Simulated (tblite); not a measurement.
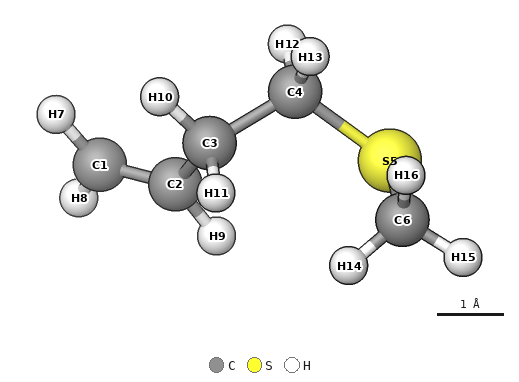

Figure 1. The starting structure (ball-and-stick view, seen at a tilt; atoms are numbered from 1 in the order of the input). Bond lengths as drawn: C–C 1.32 to 1.53 Å, C–H 1.08 to 1.11 Å and C–S 1.80 to 1.84 Å.

Geometry relaxation of C5H10S

C5H10S, SMILES C=CCCSC, computed with GFN2-xTB geometry optimisation, gas phase (tblite 0.8.0).

**Input file**
```
{"job": {"xc": "GFN2-xTB", "basis": "xTB", "kind": "relax"}, "charge": 0, "multiplicity": 1}
C     -2.860600    -0.182600     0.191300
C     -1.555700    -0.391800     0.273000
C     -0.496600     0.673800     0.146500
C      0.436100     0.481500    -1.056900
S      1.519300    -0.998100    -0.930300
C      2.578200    -0.490500     0.433600
H     -3.276800     0.811000    -0.001200
H     -3.567100    -0.994100     0.310400
H     -1.193600    -1.411000     0.480200
H     -1.000900     1.650300     0.023200
H      0.056500     0.744500     1.077300
H     -0.152100     0.374000    -1.968200
H      1.069700     1.357500    -1.160300
H      2.025200    -0.466900     1.369900
H      3.390700    -1.206900     0.546500
H      3.020000     0.492800     0.253400
```

The first line tells a small driver script what to run in tblite; the rest is the geometry in Å.

Run on 1 CPU thread, shared host.

Launched with:
```bash
OMP_NUM_THREADS=1 python <driver script> task.json out
```

**Output**
```
step      E/eV     max force
  0    -517.13298    0.831
  1    -517.15997    0.261
  2    -517.17109    0.234
  3    -517.17672    0.203
  4    -517.18032    0.141
  5    -517.18319    0.109
  6    -517.18491    0.109
  7    -517.18621    0.117
  8    -517.18721    0.091
  9    -517.18805    0.077
 10    -517.18884    0.071
 11    -517.18958    0.080
 12    -517.19027    0.069
 13    -517.19099    0.069
 14    -517.19179    0.080
 15    -517.19261    0.078
 16    -517.19331    0.071
 17    -517.19379    0.049
 18    -517.19413    0.048
 19    -517.19443    0.037
 20    -517.19443    0.037
 21    -517.19456    0.034
 22    -517.19476    0.030
 23    -517.19482    0.028
 24    -517.19497    0.034
 25    -517.19509    0.031
 26    -517.19521    0.023
 27    -517.19530    0.023
 28    -517.19538    0.025
 29    -517.19545    0.022
 30    -517.19552    0.018
 31    -517.19557    0.018
 32    -517.19561    0.019
 33    -517.19566    0.017
 34    -517.19571    0.019
 35    -517.19577    0.022
 36    -517.19583    0.022
 37    -517.19590    0.025
 38    -517.19600    0.029
 39    -517.19612    0.032
 40    -517.19623    0.028
 41    -517.19630    0.015
 42    -517.19633    0.014
 43    -517.19636    0.017
 44    -517.19641    0.020
 45    -517.19647    0.020
 46    -517.19651    0.014
 47    -517.19655    0.014
 48    -517.19658    0.015
 49    -517.19662    0.018
 50    -517.19668    0.019
 51    -517.19673    0.017
 52    -517.19678    0.018
 53    -517.19684    0.020
 54    -517.19691    0.025
 55    -517.19699    0.027
 56    -517.19705    0.017
 57    -517.19709    0.014
 58    -517.19713    0.017
 59    -517.19717    0.017
 60    -517.19721    0.019
 61    -517.19724    0.021
 62    -517.19727    0.017
 63    -517.19731    0.018
 64    -517.19734    0.015
 65    -517.19737    0.013
 66    -517.19739    0.013
 67    -517.19742    0.014
 68    -517.19745    0.016
 69    -517.19747    0.014
 70    -517.19750    0.014
 71    -517.19753    0.015
 72    -517.19759    0.025
 73    -517.19765    0.027
 74    -517.19771    0.019
 75    -517.19774    0.013
 76    -517.19776    0.015
 77    -517.19779    0.017
 78    -517.19782    0.020
 79    -517.19786    0.018
 80    -517.19789    0.013
 81    -517.19793    0.015
 82    -517.19796    0.017
 83    -517.19799    0.016
 84    -517.19801    0.012
 85    -517.19804    0.011
 86    -517.19805    0.012
 87    -517.19807    0.010
 88    -517.19807    0.005
 89    -517.19808    0.005
 90    -517.19808    0.005
 91    -517.19808    0.005
 92    -517.19808    0.002
```

**Trajectory as extended XYZ (Å, eV, eV/Å), 7 of the 12 frames kept, from step=0 to step=92**
```
16
Properties=species:S:1:pos:R:3:forces:R:3 step=0 energy=-517.13298
C    -2.8606   -0.1826    0.1913    0.1220   0.2700  -0.0800
C    -1.5557   -0.3918    0.2730    0.1200  -0.3670   0.1460
C    -0.4966    0.6738    0.1465   -0.7330   0.2430  -0.3060
C     0.4361    0.4815   -1.0569   -0.1710  -0.1230   0.4150
S     1.5193   -0.9981   -0.9303   -0.2780   0.1770  -0.2230
C     2.5782   -0.4905    0.4336    0.4340   0.2660   0.4730
H    -3.2768    0.8110   -0.0012    0.1800  -0.4780   0.0940
H    -3.5671   -0.9941    0.3104    0.0950   0.2120  -0.0430
H    -1.1936   -1.4110    0.4802   -0.0640   0.5660  -0.1880
H    -1.0009    1.6503    0.0232    0.1270  -0.2690  -0.0640
H     0.0565    0.7445    1.0773    0.2790  -0.1580   0.1170
H    -0.1521    0.3740   -1.9682    0.0820  -0.1930   0.0430
H     1.0697    1.3575   -1.1603    0.2180   0.0400  -0.0240
H     2.0252   -0.4669    1.3699   -0.1090  -0.0130  -0.0280
H     3.3907   -1.2069    0.5465   -0.1520  -0.0700  -0.2000
H     3.0200    0.4928    0.2534   -0.1500  -0.1040  -0.1310
16
Properties=species:S:1:pos:R:3:forces:R:3 step=16 energy=-517.19331
C    -2.8385   -0.1904    0.1826   -0.0220   0.0030   0.0100
C    -1.5375   -0.3894    0.2687   -0.0360   0.0060   0.0050
C    -0.5211    0.7017    0.1533   -0.0260  -0.0090   0.0210
C     0.4148    0.4838   -1.0311    0.0290   0.0140   0.0050
S     1.4612   -0.9989   -0.8807    0.0070  -0.0660  -0.0240
C     2.5752   -0.4827    0.4562    0.0000   0.0060   0.0020
H    -3.2471    0.7950    0.0216   -0.0100  -0.0130   0.0190
H    -3.5535   -0.9900    0.2774    0.0310  -0.0110  -0.0240
H    -1.1346   -1.3825    0.4200   -0.0130   0.0240  -0.0110
H    -1.0181    1.6664    0.0281   -0.0250   0.0050  -0.0230
H     0.0633    0.7475    1.0771    0.0280   0.0000  -0.0150
H    -0.1489    0.3331   -1.9516   -0.0320  -0.0040   0.0350
H     1.0782    1.3385   -1.1599    0.0540   0.0400  -0.0110
H     2.0400   -0.4531    1.4009    0.0060  -0.0110   0.0130
H     3.3633   -1.2270    0.5024   -0.0040   0.0090   0.0140
H     2.9956    0.4914    0.2236    0.0120   0.0070  -0.0180
16
Properties=species:S:1:pos:R:3:forces:R:3 step=33 energy=-517.19566
C    -2.8430   -0.1915    0.1846   -0.0080   0.0020   0.0020
C    -1.5404   -0.3791    0.2673    0.0060  -0.0060  -0.0120
C    -0.5221    0.7105    0.1563    0.0030   0.0070  -0.0040
C     0.4190    0.4819   -1.0241    0.0040   0.0070  -0.0040
S     1.4540   -1.0107   -0.8726   -0.0020  -0.0150   0.0070
C     2.5771   -0.4856    0.4545   -0.0060  -0.0020  -0.0040
H    -3.2684    0.7892    0.0452   -0.0030   0.0110   0.0010
H    -3.5419   -1.0065    0.2586   -0.0060  -0.0070   0.0060
H    -1.1358   -1.3731    0.4015    0.0130  -0.0080  -0.0060
H    -1.0175    1.6747    0.0188   -0.0110   0.0040  -0.0020
H     0.0619    0.7617    1.0799   -0.0010  -0.0020   0.0030
H    -0.1509    0.3333   -1.9409   -0.0050  -0.0020   0.0010
H     1.0924    1.3298   -1.1573    0.0060   0.0090   0.0050
H     2.0453   -0.4492    1.4010    0.0090   0.0060   0.0090
H     3.3662   -1.2281    0.5064   -0.0030  -0.0040   0.0000
H     2.9964    0.4862    0.2093    0.0040   0.0000  -0.0020
16
Properties=species:S:1:pos:R:3:forces:R:3 step=50 energy=-517.19668
C    -2.8492   -0.1964    0.1937   -0.0090   0.0000   0.0020
C    -1.5442   -0.3774    0.2510   -0.0050  -0.0030  -0.0140
C    -0.5323    0.7197    0.1477   -0.0140  -0.0070   0.0100
C     0.4243    0.4853   -1.0188   -0.0120   0.0100   0.0100
S     1.4367   -1.0206   -0.8461    0.0120  -0.0100  -0.0110
C     2.5842   -0.4887    0.4565    0.0020   0.0000   0.0000
H    -3.2844    0.7842    0.0817    0.0070  -0.0070   0.0050
H    -3.5408   -1.0187    0.2625    0.0000   0.0080   0.0030
H    -1.1314   -1.3723    0.3556    0.0030   0.0140   0.0030
H    -1.0336    1.6801    0.0025    0.0070  -0.0060  -0.0110
H     0.0403    0.7779    1.0782    0.0000  -0.0070   0.0020
H    -0.1342    0.3425   -1.9435    0.0050   0.0000   0.0000
H     1.1098    1.3251   -1.1403    0.0010   0.0050  -0.0030
H     2.0694   -0.4230    1.4107   -0.0080   0.0020   0.0020
H     3.3604   -1.2444    0.5111    0.0040  -0.0040   0.0060
H     3.0175    0.4701    0.1860    0.0080   0.0040  -0.0050
16
Properties=species:S:1:pos:R:3:forces:R:3 step=58 energy=-517.19713
C    -2.8562   -0.1986    0.2025    0.0010   0.0050   0.0030
C    -1.5507   -0.3814    0.2405    0.0020  -0.0010   0.0010
C    -0.5406    0.7178    0.1406   -0.0050  -0.0050   0.0030
C     0.4289    0.4868   -1.0157   -0.0060   0.0070   0.0000
S     1.4409   -1.0197   -0.8425    0.0050  -0.0110  -0.0060
C     2.5928   -0.4883    0.4565   -0.0010   0.0010  -0.0020
H    -3.2880    0.7854    0.1092   -0.0050  -0.0090  -0.0070
H    -3.5505   -1.0189    0.2699    0.0120   0.0090   0.0070
H    -1.1341   -1.3756    0.3343   -0.0070   0.0010  -0.0110
H    -1.0438    1.6755   -0.0151    0.0090  -0.0010   0.0100
H     0.0234    0.7807    1.0764   -0.0060  -0.0020   0.0000
H    -0.1189    0.3498   -1.9475   -0.0020  -0.0070  -0.0030
H     1.1146    1.3279   -1.1259    0.0070   0.0030  -0.0010
H     2.0749   -0.4013    1.4073   -0.0040   0.0070   0.0000
H     3.3567   -1.2556    0.5248   -0.0020  -0.0030   0.0040
H     3.0429    0.4591    0.1735    0.0040   0.0050   0.0010
16
Properties=species:S:1:pos:R:3:forces:R:3 step=75 energy=-517.19774
C    -2.8639   -0.1977    0.2149    0.0030   0.0000  -0.0080
C    -1.5583   -0.3846    0.2232   -0.0010  -0.0020  -0.0020
C    -0.5428    0.7104    0.1339   -0.0010  -0.0020   0.0010
C     0.4334    0.4874   -1.0181    0.0020  -0.0040   0.0030
S     1.4485   -1.0179   -0.8412    0.0070   0.0000   0.0050
C     2.5984   -0.4806    0.4578   -0.0010   0.0020   0.0000
H    -3.2994    0.7863    0.1434    0.0110   0.0030   0.0070
H    -3.5565   -1.0190    0.2839    0.0030   0.0020  -0.0040
H    -1.1458   -1.3827    0.2900    0.0010   0.0000  -0.0020
H    -1.0392    1.6730   -0.0122   -0.0010   0.0000   0.0060
H     0.0167    0.7591    1.0733   -0.0060   0.0080   0.0030
H    -0.1072    0.3530   -1.9547    0.0000  -0.0080   0.0050
H     1.1191    1.3298   -1.1197   -0.0020  -0.0010  -0.0010
H     2.0704   -0.3509    1.3985   -0.0010   0.0030  -0.0090
H     3.3386   -1.2673    0.5603   -0.0070   0.0030  -0.0040
H     3.0804    0.4452    0.1551   -0.0060  -0.0050   0.0000
16
Properties=species:S:1:pos:R:3:forces:R:3 step=92 energy=-517.19808
C    -2.8647   -0.1970    0.2208   -0.0020   0.0010  -0.0010
C    -1.5601   -0.3894    0.2110   -0.0010  -0.0010   0.0010
C    -0.5432    0.7051    0.1341   -0.0010  -0.0010   0.0000
C     0.4349    0.4845   -1.0165    0.0000   0.0000   0.0000
S     1.4512   -1.0196   -0.8368    0.0000   0.0020   0.0010
C     2.6001   -0.4734    0.4581    0.0010   0.0000   0.0000
H    -3.2942    0.7912    0.1798    0.0000   0.0020   0.0000
H    -3.5609   -1.0160    0.2772    0.0000  -0.0010  -0.0010
H    -1.1495   -1.3896    0.2497   -0.0010  -0.0010   0.0000
H    -1.0382    1.6691   -0.0075    0.0010   0.0000   0.0000
H     0.0119    0.7493    1.0764    0.0000  -0.0010   0.0000
H    -0.1052    0.3479   -1.9529    0.0000  -0.0020   0.0000
H     1.1192    1.3278   -1.1186    0.0010   0.0000   0.0000
H     2.0652   -0.3079    1.3890    0.0020   0.0000   0.0000
H     3.3220   -1.2726    0.5882    0.0010   0.0010  -0.0010
H     3.1038    0.4342    0.1365    0.0000   0.0000  -0.0010
```

**Results in brief**

| quantity | value |
| --- | --- |
| outcome | converged |
| total energy | −517.1981 eV |
| peak memory | 0.18 GiB |

Timing: the GFN2-xTB geometry optimisation behind this (16 atoms in its input) took 0.38 s of wall time on one thread of Arm Neoverse V2. The machine was shared, so the time is rough.
